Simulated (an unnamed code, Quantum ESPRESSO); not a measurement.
System: CdF2 (invented, CdI2 type), space group P-3m1.

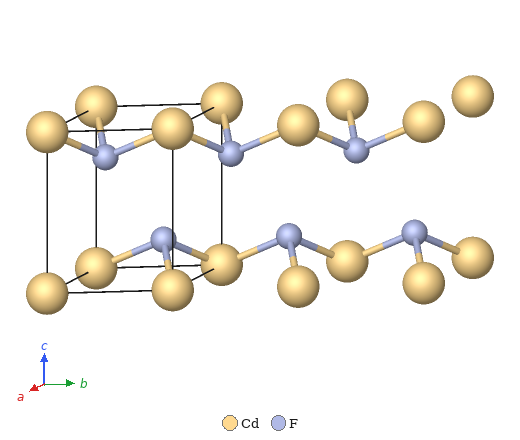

The structure (cadmium orange, fluorine light blue). Bonds to atoms that aren't drawn are left out. 1×3×1 cells are drawn. Some periodic images of atoms are drawn too.

```yaml
crystal:
  lattice:
    - [3.54673, 0.00000, 0.00000]
    - [-1.77337, 3.07156, 0.00000]
    - [0.00000, 0.00000, 4.63612]
  atoms:
    - { symbol: Cd, position: [0.00000, 0.00000, 0.00000] }
    - { symbol: F, position: [0.33333, 0.66667, 0.21498] }
    - { symbol: F, position: [0.66667, 0.33333, 0.78502] }
```

Level of theory: DFT PBE, scalar-relativistic, plane waves, PAW, in the unnamed code. Settings: cutoff 420 eV, 6×6×4 k-mesh, fixed occupations. Semilocal functionals usually give gaps that are too small, and light masses that are too light along with them. Spin–orbit coupling is left out, which can shift and split bands of the heavier elements. The structure was built on a prototype and is not known to exist; its stability against other structures was not tested.

Question: Give the ε∞ at this level of theory.

With one main axis (trigonal system), two principal values must be equal and the third, along that axis, is free. The principal values of the ε∞ are 2.04, 2.61 and 2.61.

ε∞:

```
2.61 0.00 0.00
0.00 2.61 0.00
0.00 0.00 2.04
```

Wall times in the study that this comes from, which may hold more runs than are used here (PBE, CdF2, 3 atoms), on shared hosts:

| program | run | k-mesh | cutoff | dense mesh | hardware | runs | wall time |
| --- | --- | --- | --- | --- | --- | --- | --- |
| unnamed code | SCF | 6×6×4 | 420 eV | – | 4 threads of Arm Neoverse V1 | 1 | 0.85 s |
| unnamed code | relaxation of atoms | 6×6×4 | 420 eV | – | 4 threads of Arm Neoverse V1 | 1 | 1.6 s |
| unnamed code | SCF, dense-mesh levels and bands, from a saved state | 6×6×4 | 420 eV | 18×18×10 | 4 threads of Arm Neoverse V1 | 1 | 4.6 s |
| unnamed code | SCF and states at listed k-points, from a saved state | 6×6×4 | 420 eV | – | 4 threads of Arm Neoverse V1 | 1 | 2.3 s |
| unnamed code | relaxation of atoms and states at listed k-points | 6×6×4 | 420 eV | – | 4 threads of Arm Neoverse V1 | 6 | 1.7 to 2.7 s each |
| unnamed code | DFPT phonons | 6×6×4 | 420 eV | – | 4 threads of Arm Neoverse V1 | 1 | 27 s |

Each time is that of one step. Some steps read the files of earlier runs, which need not all be listed here.

[Launcher and loader lines and one remark on files are left out of these logs.]

[Logs are printed without paths, hosts, clocks, repeated set-up lines and the standing remarks that a program may print on its own settings, such as how far it seeks lower states.]

[Hosts, paths, dates, database ids (printed as entryN), source tags and the programs' standing remarks are cut or masked in the printed files.]

[This study's Quantum ESPRESSO runs used version 7.5.]
